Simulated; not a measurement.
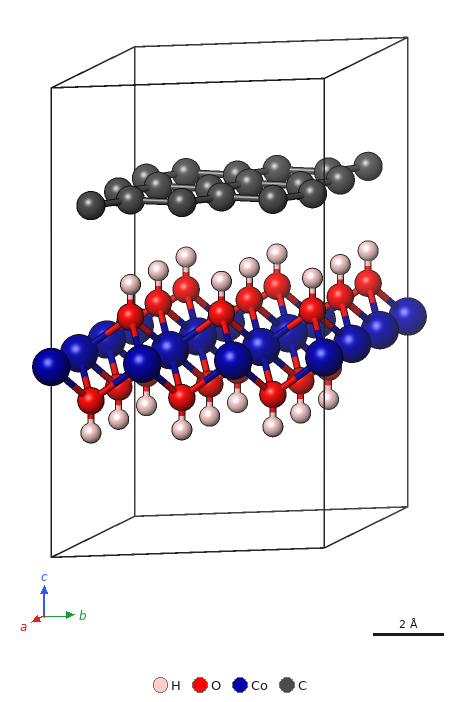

The input geometry (ball-and-stick view of the 3 × 3 repeat of the cell, with the vacuum cut short, seen slightly off an axis).

Single-point calculation, with input and output: CoH₂C₂O₂ (part 1 of 2)

The run: single-point calculation of CoH₂C₂O₂ (P3m1, 7 atoms in the cell). Method and program: DFT, PBEsol, plane waves, PAW, Ueff = 5 eV on Co d, no spin polarisation.

The structure is a generated one, with these elements put on the sites of a known structure type; it need not be a known phase. Figures and captions count atoms from 1; the log counts them from 0 in places.

**Output**
```
Warning: the atoms were moved onto the symmetric positions of the space group found under crystal.symmetry.tolerance 3.0e-4 (fractional; no operation is sought that the atoms, as they stand in a round, miss by more than twice it, and no atom is moved by as much as it), and the run uses the moved positions. Before a round's move an operation carried an atom to 2.67e-5 Å from where it should land, the largest such distance. Atom 0 (counting from 0) moved farthest, by 1.54e-5 Å; the longest move in fractions of the cell, of whichever atom, is 0.01 of the tolerance, in 1 round. To run the atoms as typed, lower crystal.symmetry.tolerance until the operations that they miss are no longer found, or set crystal.symmetry.detect: false (a key that needs symmetry detection or time reversal refuses this as the deck is read). The positions used, in the order of the run's atom list: position: [0.6666666666666666, 0.3333333333333333, 0.38533]; position: [0.6666666666666666, 0.3333333333333333, 0.41826]; position: [0.0, 0.0, 0.45852]; position: [0.3333333333333333, 0.6666666666666666, 0.49822]; position: [0.3333333333333333, 0.6666666666666666, 0.53125]; position: [0.3333333333333333, 0.6666666666666666, 0.61751]; position: [0.6666666666666666, 0.3333333333333333, 0.6175]; The lattice was moved too: crystal.lattice misses the space group found at crystal.symmetry.tolerance 3.0e-4 in a digit that the deck types, which is why this is a warning: making the lattice exact moves one of its numbers by a whole unit of that number's last typed decimal, or more. The operation that it misses by the most changes a squared length by the fraction 3.42e-6. The run uses the lattice that is a stretch of the typed one, with no rotation, onto the one that keeps every operation to a double's rounding (on a very oblique basis the stretch itself rounds by more); the deck's lattice vector that moved farthest moved by 2.63e-6 Å. To run the lattice as typed, set crystal.symmetry.tolerance under 3.42e-6, the least fraction by which an operation that the lattice misses changes a squared length (the same key also sets how far an atom may lie from its image, so lowering it can lose operations that the atoms keep only within it), or set crystal.symmetry.detect: false, as for the atoms. crystal.lattice made exact, in Å and degrees: [[2.665124072019607, 0.0, 0.0], [-1.3325620360098036, 2.308065150606408, 0.0], [0.0, 0.0, 28.3288721]]. Pasted over the deck's crystal.lattice, beside positions in fractional coordinates, it runs the same cell (given as lengths and angles, that cell in the form's own orientation, a rigid turn of the misfit's size from the one run here, for which a checkpoint.post_process_only pass over this run's state can be refused: where this run relaxes nothing, give such a pass this deck's own crystal.lattice, as typed; behind a relaxation, as crystal.lattice, the state's own cell, identity.cell in its checkpoint.json), and a matrix so pasted ends this notice, except on a very skew basis of the lattice, where the rounding of the pasted numbers themselves can read as a misfit: the cell is then moved again, and that move is told again. The lattice as run is in this notice's lattice.as_run_ang field (Run.prep()["deck_notices"] in Python, the deck_notice line of an events file, deck_notices of dft run --dry-run=json, or deck_notices in record.json in the deck's checkpoint.write directory).
H: projections on atomic orbitals take those of the free atom 1s1, of charge +0.00 (hamiltonian.pseudopotentials.projection_atoms); the dataset's partial waves leave at most 1.2e-11 of an orbital's norm unspanned inside its sphere
O: projections on atomic orbitals take those of the free atom [He] 2s2 2p4, of charge +0.00 (hamiltonian.pseudopotentials.projection_atoms); the dataset's partial waves leave at most 1.9e-8 of an orbital's norm unspanned inside its sphere
Co: projections on atomic orbitals take those of the free atom [Ne] 3s2 3p6 3d7 4s2, of charge +0.00 (hamiltonian.pseudopotentials.projection_atoms); the dataset's partial waves leave at most 1.4e-6 of an orbital's norm unspanned inside its sphere
C: projections on atomic orbitals take those of the free atom [He] 2s2 2p2, of charge +0.00 (hamiltonian.pseudopotentials.projection_atoms); the dataset's partial waves leave at most 3.7e-9 of an orbital's norm unspanned inside its sphere
Engine: dft, aarch64-unknown-linux-gnu
Pseudopotentials: kind: paw
Pseudopotential: H, paw, valence charge 1, recommended cutoff 420 eV (normal), H.paw
Pseudopotential: O, paw, valence charge 6, recommended cutoff 420 eV (normal), O.paw
Pseudopotential: Co, paw, valence charge 17, recommended cutoff 420 eV (normal), Co.paw
Pseudopotential: C, paw, valence charge 4, recommended cutoff 420 eV (normal), C.paw
Functional definition: PBEsol
  exchange = pbesol_x
  correlation = pbesol_c
Crystal: 7 atoms, lattice volume = 174.259 Å³
Basis set: ecut = 420 eV, 3461 PW (Γ), exchange–correlation on 36×36×384 points (8 copies of the dense FFT grid, shifted against one another)
Bands: 27, of which v1, the nominal top of the filled ones, is band 20 counted from 1 (19 counted from 0)
Symmetry: 6 space group operations
Space group: P3m1 (ITA 156), of the structure as read, at distance tolerance 1.7e-3 Å
k-points: 10 of 64 (time reversal used)
Non-local potential: H, projectors of the file, l = 0: 2, l = 1: 1
Non-local potential: O, projectors of the file, l = 0: 2, l = 1: 2, l = 2: 1
Non-local potential: Co, projectors of the file, l = 0: 3, l = 1: 2, l = 2: 3, l = 3: 1
Non-local potential: C, projectors of the file, l = 0: 2, l = 1: 2, l = 2: 1
PAW form: soft (Blöchl's): semilocal exchange-correlation on the pseudo side does not see the compensation charge
PAW frozen core: O, regenerated for the run's functional, and the local potential with it (the file was generated under x = pbe(κ = 0.804, μ = 0.2195149727645171), c = pbe(β = 0.06672455060314922))
PAW frozen core: Co, regenerated for the run's functional, and the local potential with it (the file was generated under x = pbe(κ = 0.804, μ = 0.2195149727645171), c = pbe(β = 0.06672455060314922))
PAW frozen core: C, regenerated for the run's functional, and the local potential with it (the file was generated under x = pbe(κ = 0.804, μ = 0.2195149727645171), c = pbe(β = 0.06672455060314922))
PAW one-centre angular grid: H, 110 points (default); XC on 64 Gauss nodes
PAW one-centre angular grid: O, 110 points (default); XC on 64 Gauss nodes
PAW one-centre angular grid: Co, 590 points (default); XC on 64 Gauss nodes
PAW one-centre angular grid: C, 110 points (default); XC on 64 Gauss nodes
Initial wavefunctions: pseudopotential atomic-orbital guess
Functional: x = pbesol(κ = 0.804, μ = 0.12345679012345678), c = pbesol(β = 0.046)
SCF iter   1: F=—  HF=-6739.448002 eV  |F-HF|=—  |Δ(HF+E_count)|=         —  Δρ=7.67e-2  dr2=1.07e1  ethr=3.10e-3  ⟨swp⟩=7.4  Hψ=1437  notcnv=0  defer=5
preconditioner: auto → LDOS  [metal: Δε(μ)=0.081 eV  Ē_g=14.477 eV  σ=0.100 eV  W_gap=0.20  n_scr=18 (ndim 8)  ℏωp=15.7 eV  f_vac=0.659  D(μ)=5.44/eV (n_scr^D=20)  β→1.0]
SCF iter   2: F=—  HF=-6739.114753 eV  |F-HF|=—  |Δ(HF+E_count)|=   3.33e-1  Δρ=8.00e-2  dr2=1.90e1  ethr=3.10e-3  ⟨swp⟩=4.2  Hψ=725  notcnv=0  defer=12
SCF iter   3: F=—  HF=-6738.830065 eV  |F-HF|=—  |Δ(HF+E_count)|=   2.85e-1  Δρ=6.73e-2  dr2=4.50e0  ethr=3.10e-3  ⟨swp⟩=3.8  Hψ=740  notcnv=0  defer=6
SCF iter   4: F=—  HF=-6738.323951 eV  |F-HF|=—  |Δ(HF+E_count)|=   5.06e-1  Δρ=1.67e-2  dr2=6.09e-1  ethr=3.10e-3  ⟨swp⟩=3.3  Hψ=640  notcnv=0  defer=10
SCF iter   5: F=—  HF=-6738.381971 eV  |F-HF|=—  |Δ(HF+E_count)|=   5.80e-2  Δρ=1.61e-2  dr2=4.21e-1  ethr=1.56e-3  ⟨swp⟩=2.0  Hψ=377  notcnv=0  defer=10
SCF iter   6: F=—  HF=-6738.385080 eV  |F-HF|=—  |Δ(HF+E_count)|=   3.11e-3  Δρ=5.55e-3  dr2=3.05e-2  ethr=1.08e-3  ⟨swp⟩=3.3  Hψ=347  notcnv=0  defer=9
SCF iter   7: F=—  HF=-6738.391150 eV  |F-HF|=—  |Δ(HF+E_count)|=   6.07e-3  Δρ=4.73e-3  dr2=7.00e-2  ethr=7.82e-5  ⟨swp⟩=2.7  Hψ=481  notcnv=0  defer=9
SCF iter   8: F=—  HF=-6738.391481 eV  |F-HF|=—  |Δ(HF+E_count)|=   3.30e-4  Δρ=3.56e-3  dr2=4.06e-2  ethr=7.82e-5  ⟨swp⟩=1.9  Hψ=325  notcnv=0  defer=8
SCF iter   9: F=—  HF=-6738.393750 eV  |F-HF|=—  |Δ(HF+E_count)|=   2.27e-3  Δρ=1.60e-3  dr2=1.10e-2  ethr=7.82e-5  ⟨swp⟩=2.7  Hψ=353  notcnv=0  defer=8
SCF iter  10: F=—  HF=-6738.394573 eV  |F-HF|=—  |Δ(HF+E_count)|=   8.23e-4  Δρ=9.47e-4  dr2=4.13e-3  ethr=2.81e-5  ⟨swp⟩=2.5  Hψ=365  notcnv=0  defer=8
SCF iter  11: F=—  HF=-6738.394615 eV  |F-HF|=—  |Δ(HF+E_count)|=   4.14e-5  Δρ=3.65e-4  dr2=3.46e-4  ethr=1.06e-5  ⟨swp⟩=1.9  Hψ=303  notcnv=0  defer=8
SCF iter  12: F=—  HF=-6738.394675 eV  |F-HF|=—  |Δ(HF+E_count)|=   5.99e-5  Δρ=1.46e-4  dr2=6.19e-5  ethr=8.88e-7  ⟨swp⟩=1.7  Hψ=325  notcnv=0  defer=8
SCF iter  13: F=—  HF=-6738.394703 eV  |F-HF|=—  |Δ(HF+E_count)|=   2.86e-5  Δρ=8.26e-5  dr2=1.40e-5  ethr=1.59e-7  ⟨swp⟩=2.2  Hψ=323  notcnv=0  defer=8
SCF iter  14: F=—  HF=-6738.394717 eV  |F-HF|=—  |Δ(HF+E_count)|=   1.37e-5  Δρ=5.89e-5  dr2=5.09e-6  ethr=3.58e-8  ⟨swp⟩=2.3  Hψ=362  notcnv=0  defer=8
SCF iter  15: F=—  HF=-6738.394718 eV  |F-HF|=—  |Δ(HF+E_count)|=   1.61e-6  Δρ=6.10e-5  dr2=6.42e-6  ethr=1.30e-8  ⟨swp⟩=2.2  Hψ=326  notcnv=0  defer=8
SCF iter  16: F=—  HF=-6738.394719 eV  |F-HF|=—  |Δ(HF+E_count)|=   1.34e-7  Δρ=3.73e-5  dr2=2.84e-6  ethr=1.30e-8  ⟨swp⟩=2.1  Hψ=344  notcnv=0  defer=8
SCF iter  17: F=—  HF=-6738.394721 eV  |F-HF|=—  |Δ(HF+E_count)|=   2.58e-6  Δρ=1.57e-5  dr2=2.66e-7  ethr=7.29e-9  ⟨swp⟩=1.4  Hψ=272  notcnv=0  defer=8
SCF iter  18: F=—  HF=-6738.394722 eV  |F-HF|=—  |Δ(HF+E_count)|=   8.45e-7  Δρ=1.51e-5  dr2=5.06e-7  ethr=2.56e-10  ⟨swp⟩=22.2  Hψ=2622  notcnv=0
SCF iter  19: F=-6738.394723 eV  HF=-6738.394722 eV  |F-HF|=3.05e-7  |Δ(HF+E_count)|=   3.43e-7  Δρ=4.73e-6  dr2=2.25e-8  ethr=2.56e-10  ⟨swp⟩=12.1  Hψ=2144  notcnv=0
SCF 1 converged in 19 iterations: F = -6738.394723 eV  dr2 = 2.25e-8
  greatest PAW one-centre occupation: 1.001 electrons in one spin orbital (limit 2), on the Co atom at site 2 (counted from 0), in its partial waves of l = 1
```

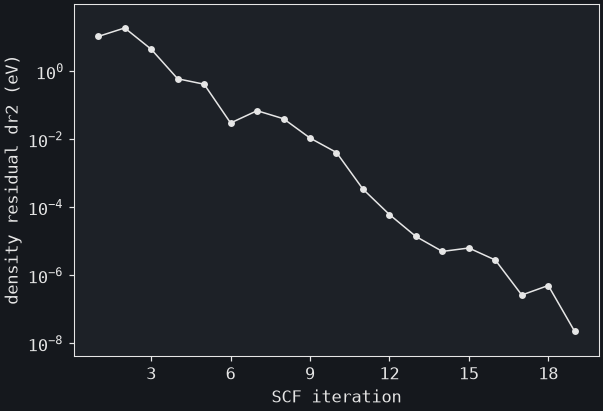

Convergence of the self-consistent field: density residual dr2 against the SCF iteration. The residual comes down, with one marked jump up, by a factor of about 2.5, at step 7.

```
WARN: The output density's exchange-correlation potential varies sharply where the density is thin. Do not read a vacuum level from v_tot or v_xc, or from such a field of the output density. On a cell that repeats whose density bears no net charge and no dipole along the vacuum's axis use v_es (v_loc + v_h of the components); under efield.dipole_correction with no amplitude use v_es + v_field, which holds any external_charges[].barrier, or the levels of the report's work_function block, which leave it out; under a non-zero efield.amplitude the vacuum is tilted and has no level; on a cell that repeats and bears such a dipole with no correction it is tilted too, and efield.dipole_correction with no amplitude gives each side of its ramp a level where efield: is served; in a cell that repeats whose density bears a net charge (total_charge, or a fill off its count) it is curved and has none; of a slab under crystal.periodic whose density bears no net charge use v_es, which has a level on each side, short of where the two are joined; of another it falls or rises all the way out and has none; of a slab beside external_charges read slab_vacuum_level instead, which it has where they leave it neutral. The grid or the basis barely resolves most such structure, and the values can differ between equally converged runs; as a rule a tighter scf.convergence.dr2_threshold does not remove it. Where the density itself ripples (under the LDA too) a higher basis.ecutwfc lessens it. The files hold the spikes' plane waves up to the density's cutoff. Files: v_tot_of_output_density and the like, and their columns of v_z.tsv (output.write_potential); v_xc_of_output_density and the like, and their columns of v_comp_z.tsv (output.write_potential_components). Measured: with its Gaussian average of σ = 0.25 Å subtracted twice, the exchange-correlation potential is over 0.1 eV at 26 of the grid points where the equally averaged density (valence and model cores) is under 1e-3 e/Å³, and 0.195 eV at the most among them, at an averaged density of 5.2e-7 e/Å³. The input density's (outcome.potential() and, of a run that writes arrays, v_tot and v_xc) is over 0.1 eV, so measured, at 2792 points of its own thin density, 0.674 eV at the most. See output.write_potential in the manual, Limitations
SCF converged after 19 iterations
Free energy (F): -6738.394723 eV
Harris-Foulkes:  -6738.394722 eV  (|F-HF|=3.05e-7)
Internal energy: -6738.272380 eV  (E = F + TS)
E sigma→0 (E₀):  -6738.333552 eV
Entropy (-TS):   -0.122342 eV (-17.477 meV/atom)
Fermi energy:    0.626590 eV
--- Per-component energies (eV) ---
  E_band       = -827.508666
  E_kinetic    = 1004.082814
  E_local      = -67217.927941  (includes V_loc(G=0)·N_el)
  E_nonlocal   = 615.600296
  E_hartree    = 32937.602556
  E_xc         = -411.683035
  E_vxc        = -526.865210  (∫ρ·V_xc dr)
  E_hubbard    = -2.331670  (on-site DFT+U / exact-exchange correction)
  E_vhub       = -4.663352  (the Hubbard potential's part of the band-sum identity)
  E_paw        = -1979.986182  (= ΣΔE_a)
  E_vpaw       = -572.922410  (= ΣTr[D̂ρ^β])
  E_aug_tail   = 0.002401  (compensation charges beyond the density's cutoff)
  E_ewald      = 28316.067184
  E_core_change = 0.301196  (= ΣΔE_core)
  E_smearing   = -0.122342  (= −TS)
  E_closure    = 0.000000  (closes the sum)
  Σ components = -6738.394723   (vs F -6738.394723, Δ=0.00e0)
DFT+U double counting: amf (around mean field; hamiltonian.hubbard.double_counting)
```

Run time: the run behind this (7 atoms in its input) needed 11 s of wall time on one thread of Arm Neoverse V2. The host was shared with other jobs. The program was a development build.
